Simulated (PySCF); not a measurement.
# C5H12O2S: NMR shielding calculation

System: C5H12O2S.
Method: GIAO PBE0/pcSseg-1 NMR shielding, non-relativistic, gas phase (PySCF 2.14.0).

The geometry comes from this level: GFN2-xTB. Figures and captions count atoms from 1; the log counts them from 0 in places.

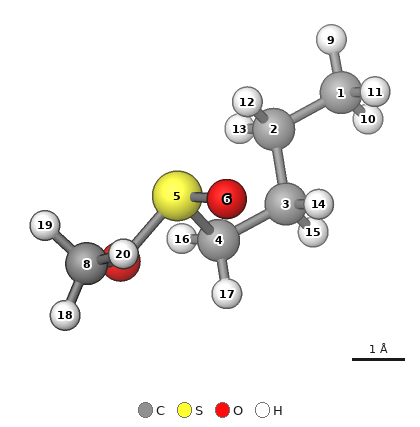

Figure 1. The input geometry (ball-and-stick view, seen at a tilt; atoms are numbered from 1 in the order of the input). Bond lengths as drawn: C–C 1.52 to 1.53 Å, C–H 1.09 Å, C–O 1.40 Å, C–S 1.85 Å and O–S 1.45 to 1.69 Å.

## Results in brief

| quantity | value |
| --- | --- |
| outcome | converged |
| total energy | −745.739465 hartree |
| HOMO | −6.84 eV |
| LUMO | 0.14 eV |
| dipole moment | 1.94 D |
| isotropic shielding, C | 120.3 to 170.0 ppm |
| isotropic shielding, S | 7.5 ppm |
| isotropic shielding, O | 165.7 to 198.5 ppm |
| isotropic shielding, H | 27.7 to 30.8 ppm |
| hardware | 1 CPU thread, shared host |
| wall time | 50 s |
| peak memory | 0.93 GiB |

## The input
```
{"job": {"xc": "PBE0", "basis": "pcSseg-1", "kind": "nmr", "pop": true}, "charge": 0, "multiplicity": 1}
C     -3.221221    -0.737393    -0.156923
C     -1.754653    -0.705068    -0.569672
C     -1.166368     0.699560    -0.456905
C      0.293745     0.726792    -0.867072
S      1.261788    -0.344824     0.286487
O      1.048900     0.201680     1.613032
O      2.715132     0.271011    -0.312973
C      3.835631     0.054842     0.506338
H     -3.621639    -1.744464    -0.242992
H     -3.810687    -0.077915    -0.790420
H     -3.331820    -0.410641     0.874137
H     -1.180558    -1.378891     0.072379
H     -1.658820    -1.059737    -1.598824
H     -1.240873     1.037377     0.579418
H     -1.741074     1.391323    -1.078496
H      0.450238     0.329215    -1.867657
H      0.719023     1.725032    -0.797432
H      4.609393     0.749142     0.179722
H      4.203052    -0.971615     0.411238
H      3.585662     0.255252     1.552598
```

The first line tells a small driver script what to run in PySCF; the rest is the geometry in Å.

Command:
```bash
OMP_NUM_THREADS=1 python <driver script> task.json out
```

## What the program printed
```
coarse grid: 16672 points
cycle   1  E = -745.4814465568  dE =  1.145e+00  |g| = 9.850e-01  |ddm| = 3.984e+00
cycle   2  E = -744.9879202704  dE =  4.935e-01  |g| = 1.862e+00  |ddm| = 2.474e+00
cycle   3  E = -745.6450959966  dE = -6.572e-01  |g| = 3.319e-01  |ddm| = 1.972e+00
cycle   4  E = -745.6657466841  dE = -2.065e-02  |g| = 1.156e-01  |ddm| = 3.586e-01
cycle   5  E = -745.6678295298  dE = -2.083e-03  |g| = 3.903e-02  |ddm| = 1.010e-01
cycle   6  E = -745.6681538392  dE = -3.243e-04  |g| = 8.236e-03  |ddm| = 3.772e-02
cycle   7  E = -745.6681693740  dE = -1.553e-05  |g| = 1.881e-03  |ddm| = 9.357e-03
cycle   8  E = -745.6681701796  dE = -8.055e-07  |g| = 5.147e-04  |ddm| = 2.312e-03
final grid: 154672 points
cycle   9  E = -745.7394288740  dE = -4.111e-05  |g| = 1.286e-02  |ddm| = 3.053e-02
cycle  10  E = -745.7393953949  dE =  3.348e-05  |g| = 1.814e-02  |ddm| = 2.415e-02
cycle  11  E = -745.7394634719  dE = -6.808e-05  |g| = 2.527e-03  |ddm| = 1.560e-02
cycle  12  E = -745.7394647198  dE = -1.248e-06  |g| = 3.759e-04  |ddm| = 2.110e-03
cycle  13  E = -745.7394647333  dE = -1.346e-08  |g| = 2.786e-04  |ddm| = 5.359e-04
cycle  14  E = -745.7394647480  dE = -1.468e-08  |g| = 3.762e-05  |ddm| = 2.339e-04
cycle  15  E = -745.7394647482  dE = -2.913e-10  |g| = 1.192e-05  |ddm| = 4.645e-05
```

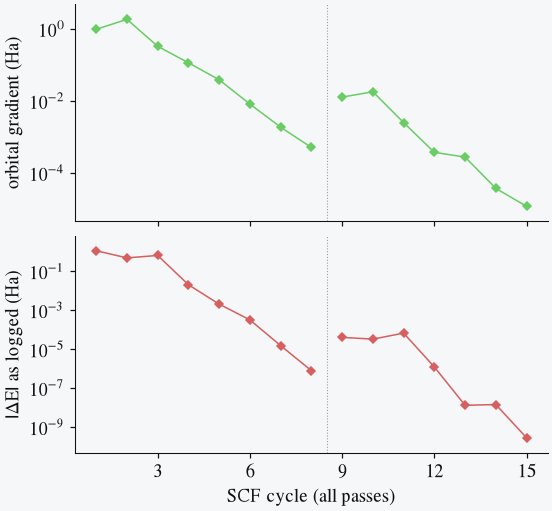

Figure 2. Convergence of the self-consistent field: orbital gradient and size of the energy change against the SCF cycle. The dotted line marks the change from a coarse to the final integration grid. The first 8 cycles use a coarse grid, the final grid takes over at cycle 9, and the field converges after 15 cycles in all.

```
converged SCF energy = -745.7394647482

GIAO shielding tensors (ppm)
atom      isotropic    diamagn.    paramagn.     s11        s22        s33       span
  0 C      169.993     244.153     -74.160    158.299    163.370    188.310     30.011
  1 C      159.991     249.724     -89.733    147.661    160.797    171.513     23.852
  2 C      158.106     251.963     -93.857    143.114    152.294    178.910     35.796
  3 C      120.257     256.339    -136.081     87.044    115.228    158.500     71.456
  4 S        7.502    1054.073   -1046.571   -193.353     79.118    136.741    330.094
  5 O      165.709     401.127    -235.418   -109.225    170.715    435.636    544.861
  6 O      198.522     406.678    -208.156     48.924    204.686    341.956    293.032
  7 C      137.667     242.050    -104.383    103.918    124.269    184.813     80.895
  8 H       30.487      27.000       3.486     25.760     27.705     37.995     12.235
  9 H       30.845      27.813       3.032     26.697     28.770     37.068     10.371
 10 H       30.753      28.822       1.931     26.307     29.337     36.615     10.308
 11 H       30.080      32.824      -2.744     24.120     31.527     34.594     10.474
 12 H       30.530      32.100      -1.570     25.584     30.533     35.473      9.889
 13 H       29.698      33.910      -4.213     25.624     30.185     33.284      7.660
 14 H       30.127      32.463      -2.336     25.055     29.342     35.984     10.928
 15 H       29.062      33.532      -4.470     25.169     30.070     31.946      6.778
 16 H       28.968      33.171      -4.204     24.585     29.060     33.258      8.673
 17 H       27.851      26.931       0.920     23.464     25.779     34.310     10.847
 18 H       28.367      27.688       0.679     23.813     26.017     35.270     11.457
 19 H       27.666      27.926      -0.260     22.986     26.894     33.117     10.131
```

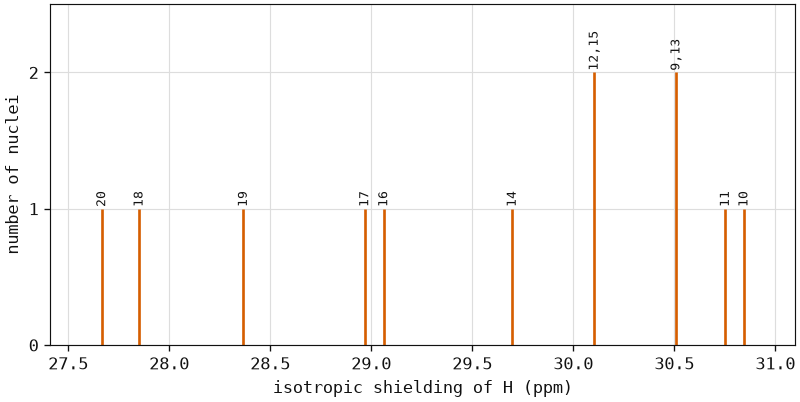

Figure 3. Isotropic shieldings of the hydrogen nuclei in this fixed geometry, labelled by atom number; shielding grows to the right, so chemical shift grows to the left. The least shielded is H20 (27.7 ppm), the most shielded H10 (30.8 ppm).

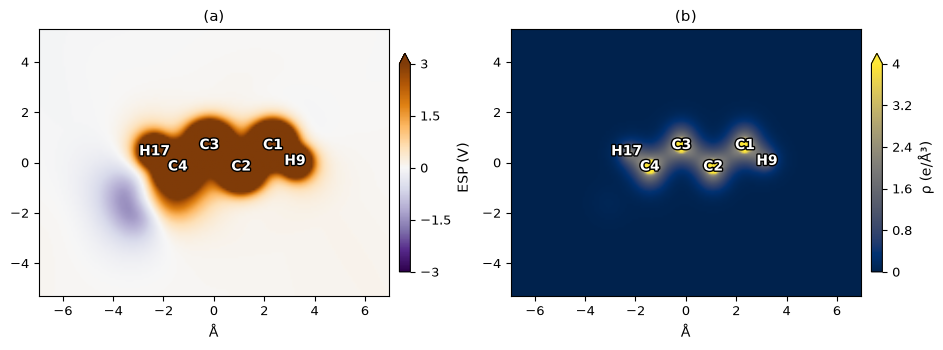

Figure 4. (a) molecular electrostatic potential; (b) electron density on the plane of atoms C3, C4 and H17. C–C (1.52 Å): ρ at the midpoint is about 1.7 e/Å³.

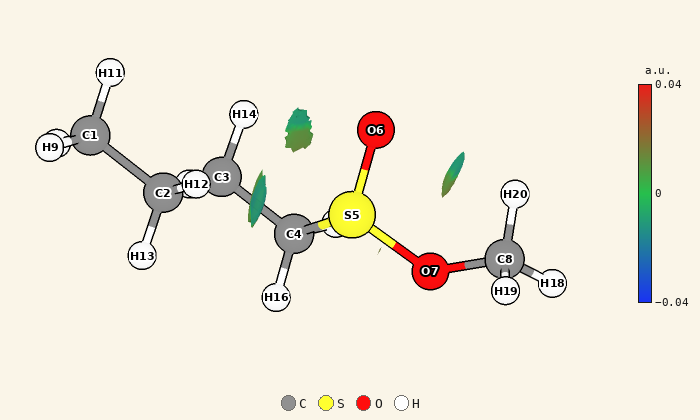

Figure 5. Non-covalent interaction (NCI) plot: the surface where the reduced density gradient is 0.5, for densities under 0.05 a.u., coloured by sign(λ₂)ρ; seen at an oblique angle.

Hardware: one thread of Intel Xeon 6985P-C. The machine was shared with other jobs.
